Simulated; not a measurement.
## Electronic structure of H₂O₂Si···H₂O in real space

```yaml
atoms:
  - { symbol: Si, position_ang: [-0.8927, -0.0006, 0.5786] }
  - { symbol: H, position_ang: [1.6372, 0.1896, 1.3920] }
  - { symbol: O, position_ang: [1.9820, -0.0261, 0.4963] }
  - { symbol: H, position_ang: [2.1555, -0.9760, 0.5417] }
  - { symbol: O, position_ang: [-1.1165, 1.3295, -0.3815] }
  - { symbol: H, position_ang: [-1.2444, 1.1248, -1.3203] }
  - { symbol: O, position_ang: [-1.1434, -1.2002, -0.5708] }
  - { symbol: H, position_ang: [-1.1479, -2.0895, -0.1966] }
```

Not at a stationary point (largest force 0.8 eV/Å).

Method: RKS PBE0-D4/6-31G*.

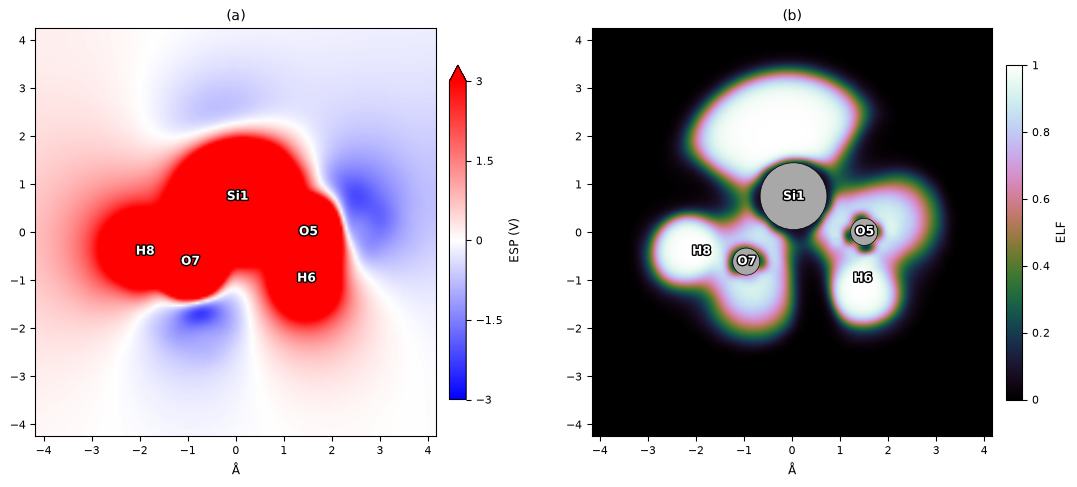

Figure 1. (a) molecular electrostatic potential; (b) ELF on the plane of atoms Si1, O7 and H8. Grey discs cover the atomic cores in the ELF map.

Question: Interpret the plot.

Answer:
- The section cuts through Si, O and H sites.
- Si–O (1.66 Å): the ELF peaks at about 0.85 between the atoms, as expected for a polar covalent bond.
- O–H (0.96 Å): the ELF climbs to about 1 towards the hydrogen, as it does in any bond to H (a covalent bond by its length).
- The ELF also peaks beside O7, O5 and Si1, away from the bonds: lone-pair regions.
- Outside the dense part of the complex the potential is most negative (−2.3 V) near O7.

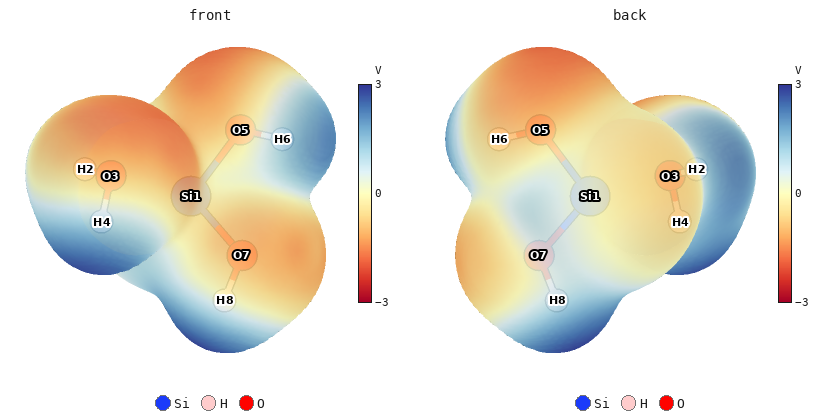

Figure 2. The molecular electrostatic potential painted on the density surface at 0.002 e/bohr³, seen from the front and from behind; red is negative and blue positive.

Question: Where is the surface potential most negative and most positive?

Answer: The most negative region (about −1.7 V, or −39 kcal/mol for a unit charge) lies over O3 and O5, the most positive (about +2.8 V, or +65 kcal/mol for a unit charge) over H4 and H8.

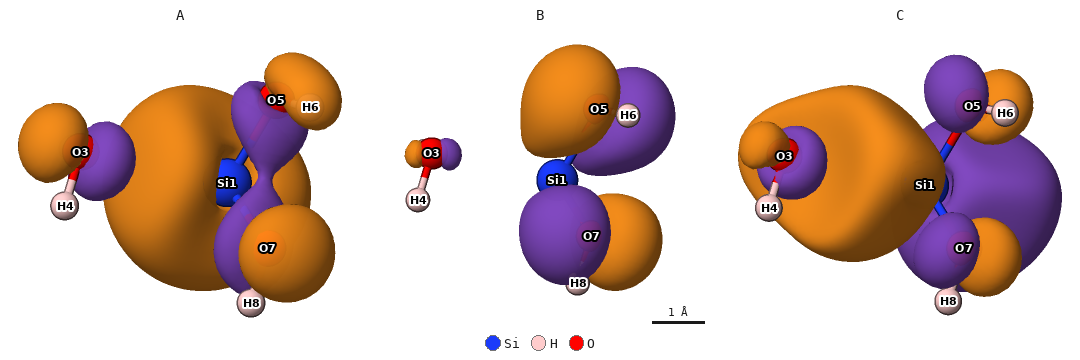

Figure 3. Three frontier orbitals at ±0.08 Å⁻³ᐟ² (orange and purple are the two phases), in no order.

Question: Order the three orbitals by energy and name them.

Answer: B is the HOMO−1 (−8.92 eV). By Hirshfeld shares it lies mainly on O5 (about 50 %) and O7 (about 35 %); largely a combination of lone pairs on O5 and O7. A is the HOMO (−6.72 eV). By Hirshfeld shares it lies mainly on Si1 (about 65 %), O7 (about 15 %), O3 (about 5 %) and O5 (about 5 %). C is the LUMO (−0.49 eV). By Hirshfeld shares it lies mainly on Si1 (about 65 %), O5 (about 10 %), O7 (about 10 %) and O3 (about 10 %).

Question: What is the HOMO–LUMO gap?

Answer: 6.23 eV between the orbital energies.

Run time: the PBE0-D4/6-31G* relaxation behind this (8 atoms in its input) took 16 s of wall time on 2 threads of Arm Neoverse V2, with a peak memory of 0.13 GiB. Command: `dft run input.yaml --threads 2 --pin off --max-ram 3072MiB --backend cpu --events-out ev --progress --plain --runs-dir out`. The host was shared with other jobs. The program was a development build.
